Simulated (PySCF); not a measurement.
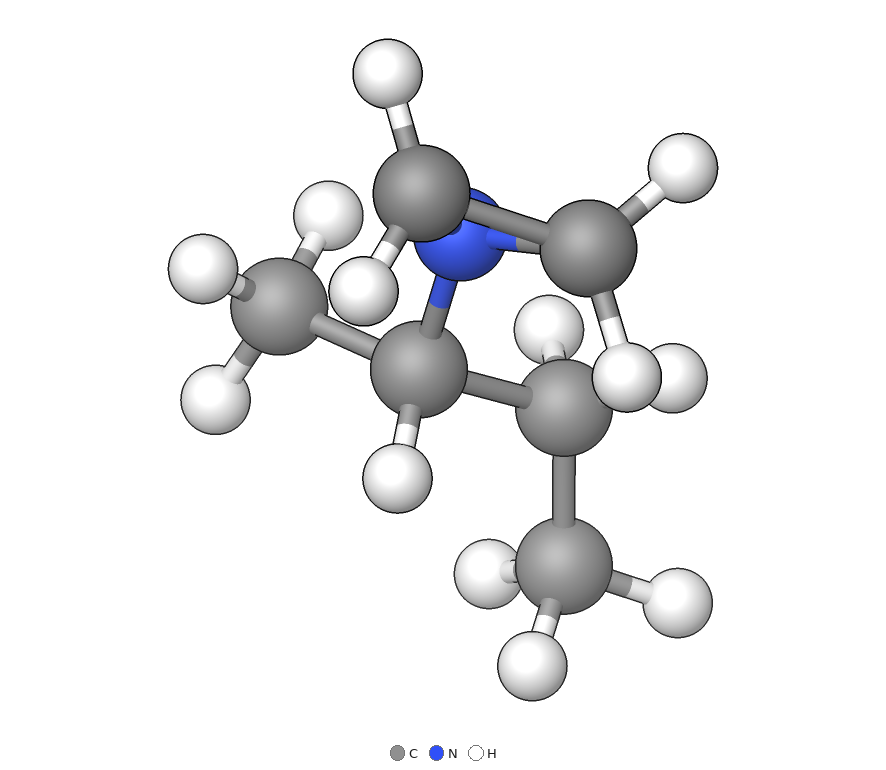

Geometry: a frame of a GFN2-xTB molecular-dynamics simulation, not a minimum. Level of theory: PBE0/pcSseg-1, gas phase (PySCF 2.14.0).

Question: What is the HOMO–LUMO gap?

Answer: 7.80 eV.

Question: What is the dipole moment?

Answer: 0.99 D.

Question: Give the HOMO energy (Kohn–Sham orbital) at this level.

Answer: −6.27 eV.

Time and hardware: the PBE0/pcSseg-1 NMR shielding run behind this (20 atoms in its input) took 75 s on one thread (processor not recorded).
